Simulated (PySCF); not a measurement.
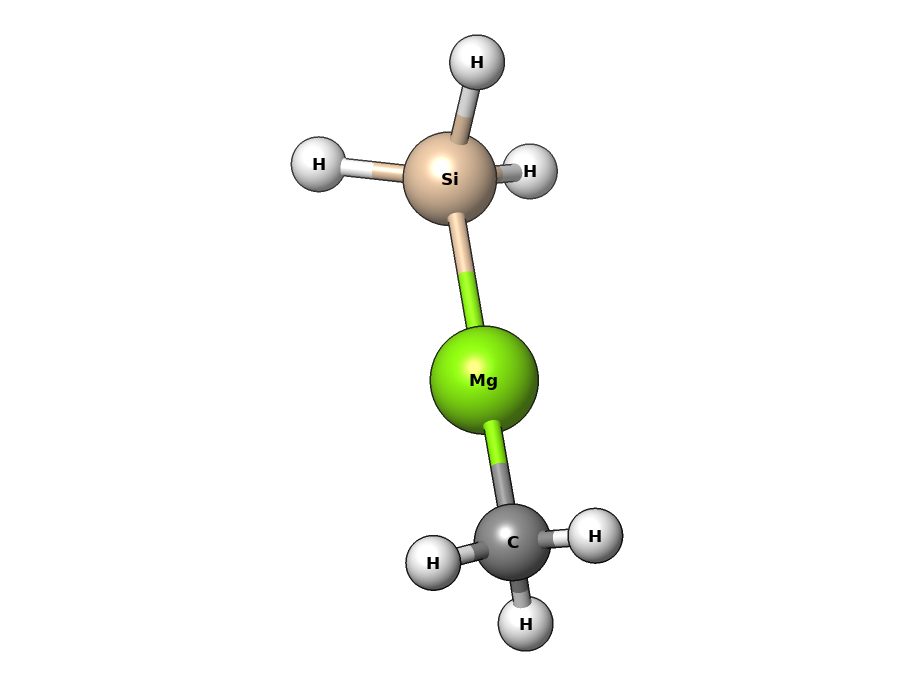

Rendered structure (ball-and-stick style). Every bond is drawn as one stick, whatever its order.

The computed structure is the end point of a PBE0-D4/def2-TZVP optimisation. No frequency run is at hand to confirm it as a minimum.

Description:

It has 9 atoms: 1 carbon, 6 hydrogen, 1 magnesium and 1 silicon (CH6MgSi). This geometry has C3 symmetry. Coordination: 1 Mg linear; 1 C tetrahedral; 1 Si tetrahedral.

The PBE-D4/def2-TZVPP run behind this (9 atoms in its input) needed 10 s of wall time on 4 threads of Arm Neoverse V1. The host was shared with other jobs.
